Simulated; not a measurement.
**Wannier-function calculation, with input and output: Cd$_{2}$SeO**

Cd$_{2}$SeO (R3m, 4 atoms in the cell), computed with DFT, PBE, plane waves, PAW, no spin polarisation.

The structure was built on a prototype by a generator; it need not be a known phase. The geometry comes from this level: r2SCAN.

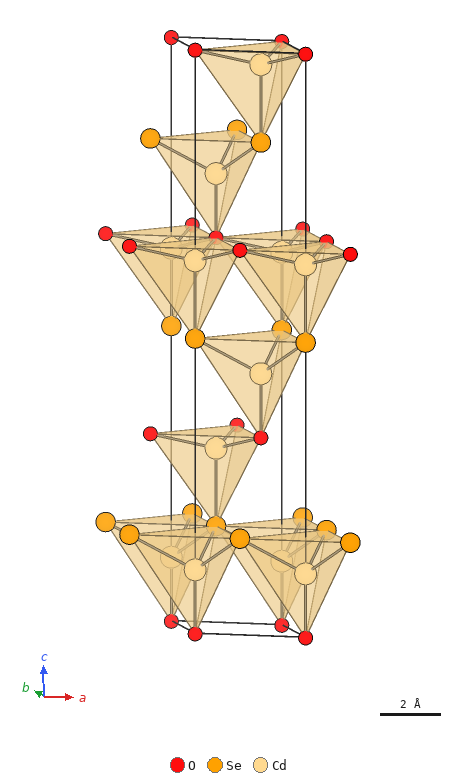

Figure 1. The structure as given in the input (polyhedral view of the cell 3 times as large as that of the calculation, set on its symmetry axes, seen slightly off an axis; polyhedra are completed across the faces of the cell).

Input:
```yaml
crystal:
  lattice:
    - [1.9576243513, 1.1302349462, 6.5940101042]
    - [-1.9576243513, 1.1302349462, 6.5940101042]
    - [0.0, -2.2604698923, 6.5940101042]
  atoms:
    - { symbol: O, position: [-0.0012725011, -0.0012725011, -0.0012725011] }
    - { symbol: Se, position: [0.5047071698, 0.5047071698, 0.5047071698] }
    - { symbol: Cd, position: [0.637990576, 0.637990576, 0.637990576] }
    - { symbol: Cd, position: [0.1085747552, 0.1085747552, 0.1085747552] }
kpoints:
  mp_grid: { grid: [6, 6, 6] }
  band_path:
    path:
      - [[0.0, 0.0, 0.0], [-0.5, -0.5, -0.5], [-0.5, -0.1862527224432, -0.8137472775568]]
      - [[-0.1862527224432, 0.1862527224432, -0.5], [3.665221200081e-17, -3.40267809206e-17, -0.5], [0.0, 0.0, 0.0], [1.934699339153e-17, 0.3431263612216, -0.3431263612216]]
      - [[-0.3431263612216, -6.80535618412e-17, -0.6568736387784], [-0.5, 2.625431080215e-18, -0.5], [0.0, 0.0, 0.0]]
    npoints: 10
hamiltonian:
  xc: pbe
scf:
  occupations: { method: fermi_dirac, width: 0.02 }
  n_extra_bands: 16
output:
  forces: false
  stress: false
  eigenvalues: true
  wannier:
    kmesh: [6, 6, 6]
    projections:
      - { species: Cd, l: d, shell: 4 }
      - { species: O, l: p, shell: 2 }
      - { species: Se, l: p, shell: 4 }
    minimise: true
    write_hr: true
    conv_tol: 1.0e-08
    max_iter: 1000
    disentanglement: { window: [-6.66, 18.95], frozen_window: [6.83, 9.72] }
```

File wannier.win:
```
! dft wannier90 interface
! projections by site (counted from 0) and shell: 2 4D, 3 4D, 0 2P, 1 4P
! states of the run's bands (counted from 1): 1-40
num_bands = 40
num_wann  = 16
num_iter  = 2000
conv_tol = 1e-8
conv_window = 5
dis_win_min = -6.66
dis_win_max = 18.95
dis_froz_min = 6.83
dis_froz_max = 9.72
dis_num_iter = 10000
guiding_centres = true
write_hr = true

begin unit_cell_cart
Ang
        1.957624351275271        1.130234946197611        6.594010104197143
       -1.957624351275271        1.130234946197611        6.594010104197143
                      0.0      -2.2604698923452218        6.594010104205713
end unit_cell_cart

begin atoms_frac
O              -0.0012725011            -0.0012725011            -0.0012725011
Se              0.5047071698             0.5047071698             0.5047071698
Cd               0.637990576              0.637990576              0.637990576
Cd              0.1085747552             0.1085747552             0.1085747552
end atoms_frac

mp_grid = 6 6 6
```

Run as:
```bash
dft run input.yaml --threads 4 --pin off --max-ram 3686MiB --backend cpu --events-out ev --progress --plain --runs-dir out
```

The program's output:
```
basis.fft_grid_basis auto: the FFT boxes are laid along the combinations [[1, 0, -1], [0, 1, -1], [0, 0, 1]] of the cell's own vectors, 3.915, 3.915 and 6.971 Å long. The dense box has 27×27×48 points. Along the cell's own vectors, as sized, it would have 48×48×48, 3.16 times as many. Of the 6 symmetry operations that the crystal satisfies within crystal.symmetry.tolerance (time reversal apart; of a slab, those that keep its plane) the dense box along the cell's own vectors carries 6, and the one as laid loses 4 of those. basis.fft_grid_basis: typed keeps the cell's own vectors: state it where this run's energies or levels are differenced outside the engine with another run's, or held beside a run that keeps those vectors.
scf.n_extra_bands = 16 over 31 filled bands (N_el = 62.0): the run solves 47 bands
Engine: dft, aarch64-unknown-linux-gnu
Pseudopotentials: kind: paw
Pseudopotential: O, paw, valence charge 6, recommended cutoff 420 eV (normal), O.paw
Pseudopotential: Se, paw, valence charge 16, recommended cutoff 420 eV (normal), Se.paw
Pseudopotential: Cd, paw, valence charge 20, recommended cutoff 420 eV (normal), Cd.paw
Functional definition: PBE
  parameter kappa = 0.804
  parameter beta = 0.06672455060314922
  exchange = pbe_x(kappa = kappa, mu = beta*pi^2/3)
  correlation = pbe_c(beta = beta)
Crystal: 4 atoms, lattice volume = 87.538 Å³
Basis set: ecut = 420 eV, 1739 PW (Γ), FFT grids on a1−a3, a2−a3, a3
Bands: 47, of which v1, the nominal top of the filled ones, is band 31 counted from 1 (30 counted from 0)
Symmetry: 6 space group operations
Space group: R3m (ITA 160), of the structure as read, at distance tolerance 4.4e-5 Å
k-points: 32 of 216 (time reversal used)
Non-local potential: O, projectors of the file, l = 0: 2, l = 1: 2, l = 2: 1
Non-local potential: Se, projectors of the file, l = 0: 2, l = 1: 2, l = 2: 3, l = 3: 1
Non-local potential: Cd, projectors of the file, l = 0: 3, l = 1: 2, l = 2: 2, l = 3: 1
PAW form: soft (Blöchl's): semilocal exchange-correlation on the pseudo side does not see the compensation charge
PAW one-centre angular grid: O, 110 points (default); XC on 64 Gauss nodes
PAW one-centre angular grid: Se, 590 points (default); XC on 64 Gauss nodes
PAW one-centre angular grid: Cd, 590 points (default); XC on 64 Gauss nodes
Initial density: superposition of atomic densities (neutral atoms: chi_scale 0, normalization atom), corrected by the library's trained network
Initial wavefunctions: pseudopotential atomic-orbital guess
Functional: x = pbe(κ = 0.804, μ = 0.2195149727645171), c = pbe(β = 0.06672455060314922)
SCF iter   1: F=—  HF=-22545.638854 eV  |F-HF|=—  |Δ(HF+E_count)|=         —  Δρ=2.05e-3  dr2=8.76e-3  ethr=1.77e-3  ⟨swp⟩=6.0  Hψ=6126  notcnv=0  defer=144
preconditioner: auto → LDOS  [metal: Δε(μ)=0.014 eV  Ē_g=16.782 eV  σ=0.020 eV  W_gap=0.17  n_scr=28 (ndim 8)  ℏωp=23.8 eV  f_vac=0.152  D(μ)=0.89/eV (n_scr^D=2)  β→1.0]
SCF iter   2: F=—  HF=-22545.641521 eV  |F-HF|=—  |Δ(HF+E_count)|=   2.67e-3  Δρ=3.34e-3  dr2=1.54e-2  ethr=1.41e-5  ⟨swp⟩=2.7  Hψ=2723  notcnv=0  defer=283
SCF iter   3: F=—  HF=-22545.638641 eV  |F-HF|=—  |Δ(HF+E_count)|=   2.88e-3  Δρ=1.85e-3  dr2=3.00e-3  ethr=1.41e-5  ⟨swp⟩=2.2  Hψ=2041  notcnv=0  defer=283
SCF iter   4: F=—  HF=-22545.638071 eV  |F-HF|=—  |Δ(HF+E_count)|=   5.70e-4  Δρ=3.13e-4  dr2=1.06e-4  ethr=4.84e-6  ⟨swp⟩=2.0  Hψ=2111  notcnv=0  defer=283
SCF iter   5: F=—  HF=-22545.638035 eV  |F-HF|=—  |Δ(HF+E_count)|=   3.65e-5  Δρ=4.93e-5  dr2=3.07e-6  ethr=1.71e-7  ⟨swp⟩=2.0  Hψ=1816  notcnv=0  defer=283
SCF iter   6: F=—  HF=-22545.638018 eV  |F-HF|=—  |Δ(HF+E_count)|=   1.70e-5  Δρ=2.05e-5  dr2=6.29e-7  ethr=4.95e-9  ⟨swp⟩=2.0  Hψ=1681  notcnv=0  defer=283
SCF iter   7: F=-22545.638018 eV  HF=-22545.638018 eV  |F-HF|=1.45e-9  |Δ(HF+E_count)|=   8.84e-8  Δρ=6.49e-6  dr2=3.83e-8  ethr=1.61e-10  ⟨swp⟩=9.3  Hψ=7053  notcnv=0
SCF 1 converged in 7 iterations: F = -22545.638018 eV  dr2 = 3.83e-8
  greatest PAW one-centre occupation: 1.000 electrons in one spin orbital (limit 2), on the Cd atom at site 3 (counted from 0), in its partial waves of l = 0
```

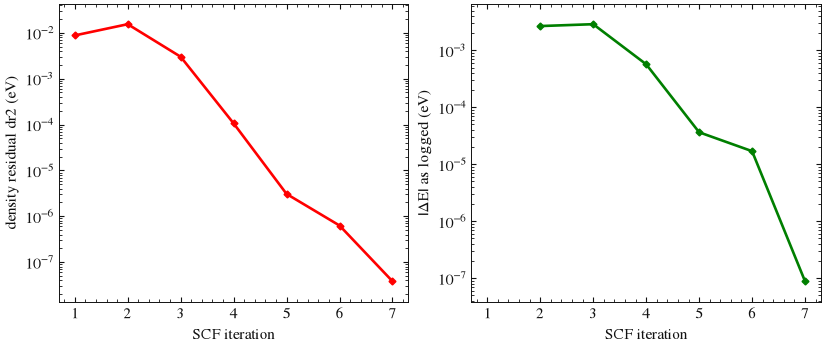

Figure 2. Convergence of the self-consistent field: density residual dr2 and size of the energy change against the SCF iteration. The residual falls almost steadily, with no more than small rises.

```
NSCF: frozen V_eff on 73 k-points
NSCF: frozen V_eff on 34 k-points
WARN: eigensolver did not converge (k=33): 1 band(s) unlocked after 20 sweeps at ethr=2.79e-12 eV (storage-precision floor; scheduled 1.00e-12 eV) (lowest unlocked band 46, counted from 0; max residual 6.25e-6 eV among the unlocked bands, 6.25e-6 eV over every band; other slots of this pass that fall short are told together in one closing line; warning suppressed until the next SCF loop or pass starts)
the Wannier pass solved 34 of the 216 points of its mesh, and has the states at the others by symmetry: states obtained by the crystal's operations at points that were solved too leave a residual of 4.22e-13 eV (read by the count's bands and the next), within 5.56e-6 eV
SCF converged after 7 iterations
Free energy (F): -22545.638018 eV
Harris-Foulkes:  -22545.638018 eV  (|F-HF|=1.45e-9)
Internal energy: -22545.636914 eV  (E = F + TS)
E sigma→0 (E₀):  -22545.637466 eV
Entropy (-TS):   -0.001104 eV (-0.276 meV/atom)
Fermi energy:    8.920192 eV
--- Per-component energies (eV) ---
  E_band       = -1331.067010
  E_kinetic    = 1301.941207
  E_local      = -9957.922349  (includes V_loc(G=0)·N_el)
  E_nonlocal   = -479.534432
  E_hartree    = 4668.444355
  E_xc         = -530.865110
  E_vxc        = -634.728561  (∫ρ·V_xc dr)
  E_paw        = -10236.330306  (= ΣΔE_a)
  E_vpaw       = -897.720173  (= ΣTr[D̂ρ^β])
  E_aug_tail   = 0.001808  (compensation charges beyond the density's cutoff)
  E_ewald      = -7311.372088
  E_smearing   = -0.001104  (= −TS)
  E_closure    = -0.000000  (closes the sum)
  Σ components = -22545.638018   (vs F -22545.638018, Δ=0.00e0)
--- Band table (eV; the first three rows and the last of 32) ---
  k-point 0: bands = ["-93.0059", "-92.9272", "-54.1515", "-54.0528", "-54.0528", "-54.0338", "-54.0338", "-53.9427", "-38.0421", "-38.0243", "-38.0243", "-37.9717", "-37.9717", "-8.6829", "-4.0863", "0.5736", "0.5736", "0.5950", "0.7634", "0.7634", "1.0892", "1.0892", "1.1692", "1.1692", "1.2577", "3.7483", "6.9443", "6.9443", "7.5206", "7.8628", "8.9203", "8.9203", "12.3957", "15.0193", "16.2201", "16.2201", "16.4403", "17.3454", "17.3454", "19.7844", "20.3906", "21.2984", "21.2984", "22.5125", "22.5125", "22.5995", "23.6122"]
  k-point 1: bands = ["-93.0059", "-92.9272", "-54.1515", "-54.0531", "-54.0529", "-54.0341", "-54.0339", "-53.9427", "-38.0421", "-38.0243", "-38.0243", "-37.9717", "-37.9716", "-8.6556", "-3.9788", "0.5868", "0.6223", "0.6492", "0.7881", "0.8332", "1.0501", "1.0898", "1.1090", "1.1642", "1.3719", "4.0014", "6.1123", "6.7703", "7.2573", "7.6182", "8.6233", "9.0916", "13.3087", "14.5734", "15.5568", "16.1833", "16.3907", "16.8539", "17.6796", "19.3299", "20.3666", "21.1767", "21.3648", "22.4541", "23.0174", "23.0578", "23.6791"]
  k-point 2: bands = ["-93.0059", "-92.9271", "-54.1515", "-54.0536", "-54.0530", "-54.0346", "-54.0340", "-53.9426", "-38.0420", "-38.0244", "-38.0243", "-37.9717", "-37.9714", "-8.6016", "-3.7551", "0.6077", "0.7115", "0.7746", "0.8706", "0.9622", "1.0020", "1.1079", "1.1519", "1.1736", "1.5043", "4.4380", "5.2966", "5.8387", "6.4236", "7.0522", "8.0916", "10.5015", "13.0783", "13.5872", "14.8239", "16.2147", "16.2656", "17.0828", "18.6530", "18.8592", "19.4602", "21.6852", "21.7825", "22.8666", "24.0458", "25.2765", "25.8286"]
  k-point 31: bands = ["-93.0059", "-92.9272", "-54.1515", "-54.0528", "-54.0528", "-54.0338", "-54.0338", "-53.9427", "-38.0421", "-38.0243", "-38.0243", "-37.9717", "-37.9717", "-8.6798", "-4.0804", "0.6097", "0.6097", "0.7218", "0.7637", "0.7637", "0.8067", "1.0664", "1.0664", "1.1463", "1.1463", "5.0100", "5.6597", "6.9884", "6.9884", "8.8676", "8.8676", "9.7758", "11.1991", "13.9179", "16.2915", "16.2915", "17.1231", "17.8142", "17.8142", "19.8567", "20.0497", "20.0497", "20.9378", "21.5966", "21.5966", "23.0452", "25.6690"]
Wannier search: line search 1 of at most 1000: gauge-dependent spread (as the search counts it) 17.8537989 Å², largest recent change 2.2e1 Å² and fall left 2.4e0 Å² against conv_tol 1.0e-8 Å², 0 stops escaped
Wannier search: line search 100 of at most 1000: gauge-dependent spread (as the search counts it) 9.8048843 Å², largest recent change 4.7e-1 Å² and fall left 2.5e0 Å² against conv_tol 1.0e-8 Å², 0 stops escaped
WARN: [file] 620 periodic images of 610 elements of H(R) lie 4.88e-4 to 1.95e-3 Å beyond their element's nearest image, near the 9.77e-4 Å window within which an element is shared among its images; whether they share it moves the interpolated H(k) by 1.0e-2 eV (Frobenius norm, root mean square over the Brillouin zone); at the model's own mesh points H(k) does not change
```

File wannier.spreads.toml:
```
omega_i_ang2 = 16.630714592564004
omega_d_ang2 = 0.020399778447838725
omega_od_ang2 = 0.3283851840525674
omega_total_ang2 = 16.97949955506441
least_projectability = 5.557409729346627e-7
b_vectors_match_mmn = true
n_iter = 165
converged = true
rejected_fitted_steps = 7
dis_converged = true
dis_n_iter = 4314
dis_n_moved = 0
dis_level_miss = 0.01692854517678125

[[wannier]]
r = [0.000182883549532124, 0.0012750168251855825, 12.62738703119686]
spread = 0.556219830367354

[[wannier]]
r = [-0.00016464957561437602, -0.0013379497117600558, 12.627384782838844]
spread = 0.5562203815937039

[[wannier]]
r = [-0.001287372040478354, -0.011164991159206094, 12.621003315417521]
spread = 0.5616709984745967

[[wannier]]
r = [0.0012932489348226007, 0.011138587192930921, 12.621000705925658]
spread = 0.5616713537847318

[[wannier]]
r = [0.012788089869389636, -0.0073421493724411795, 2.1412309228570963]
spread = 0.5728147912244683

[[wannier]]
r = [-0.00000042041092580485924, 0.014753622401129499, 2.1411125762777194]
spread = 0.5728300269813911

[[wannier]]
r = [0.019043112772380338, 0.011187870599659127, 2.1481059251942485]
spread = 0.5910169302291735

[[wannier]]
r = [-0.023945256736039873, 0.0046784117632294, 2.139888018168887]
spread = 0.6016627601955804

[[wannier]]
r = [-0.007818876950987748, -0.023257736245428873, 2.1398401916256753]
spread = 0.6018394550650346

[[wannier]]
r = [0.03411985687031904, 0.019707732511723253, -0.017621795624545168]
spread = 0.8639715851047938

[[wannier]]
r = [-0.03411799739539097, 0.019703514058017207, -0.017619476254960208]
spread = 0.8639716516567244

[[wannier]]
r = [-0.000003018021143417399, -0.03940152264841854, -0.0176247884609106]
spread = 0.8639780212163716

[[wannier]]
r = [0.016220228768377774, 0.03852516189371573, 9.899964268294589]
spread = 2.0875578431166133

[[wannier]]
r = [-0.014794710459495711, -0.0400700610401473, 9.899958818684526]
spread = 2.087919528893025

[[wannier]]
r = [-0.0009001597036032582, 0.000946845058605974, 10.113277883593332]
spread = 2.233740356107674

[[wannier]]
r = [-0.000032708929439858755, 0.00009261849013757476, 13.379314109340351]
spread = 2.8024140410512643

[[curvature_check]]
after_line_search = 122
omega_tilde_before_ang2 = 0.3496076126408777
krylov_steps = 54
lowest_ritz_value_ang2 = -0.0022903936129839058
residual_ang2 = 2.3806089540837766e-17
settled = true
first_negative_step = 5
curvature_along_ang2 = -0.0003659517220563906
angle_rad = 0.4942095818867118
omega_tilde_after_ang2 = 0.3495550129826943
outcome = "escaped"

[[curvature_check]]
after_line_search = 153
omega_tilde_before_ang2 = 0.34878575093377984
krylov_steps = 55
lowest_ritz_value_ang2 = -4.376915058476408e-6
residual_ang2 = 4.2896025152736246e-17
settled = true
first_negative_step = 15
curvature_along_ang2 = -4.376915058476424e-6
angle_rad = 0.09150991264790724
omega_tilde_after_ang2 = 0.348785487459115
outcome = "escaped"

[[curvature_check]]
after_line_search = 159
omega_tilde_before_ang2 = 0.34878536083073575
krylov_steps = 55
lowest_ritz_value_ang2 = -8.722327356047618e-7
residual_ang2 = 4.980241676316916e-16
settled = true
first_negative_step = 17
curvature_along_ang2 = -8.722327356047636e-7
angle_rad = 0.0883626123158403
omega_tilde_after_ang2 = 0.348785073283098
outcome = "escaped"

[[curvature_check]]
after_line_search = 165
omega_tilde_before_ang2 = 0.34878496250040614
krylov_steps = 56
lowest_ritz_value_ang2 = 2.383879568317847e-8
residual_ang2 = 9.365657584020991e-17
settled = true
outcome = "no-negative-curvature"
```

Summary:

- outcome: converged
- space group (tolerance 0.01 Å): R3m (160)
- electrons treated: 62
- free energy: −22545.6380 eV
- total spread of the Wannier functions: 16.979 Å²
- Fermi energy: 8.920 eV
- band gap: none (metallic)
- hardware: 4 threads of Arm Neoverse V2, 24 GiB of memory available, shared host
- wall time: 32 s (CPU time 2 min)
- peak memory: 0.6 GiB

Settings chosen away from the usual ones: windows. The program warns: the eigensolver left some states unconverged.
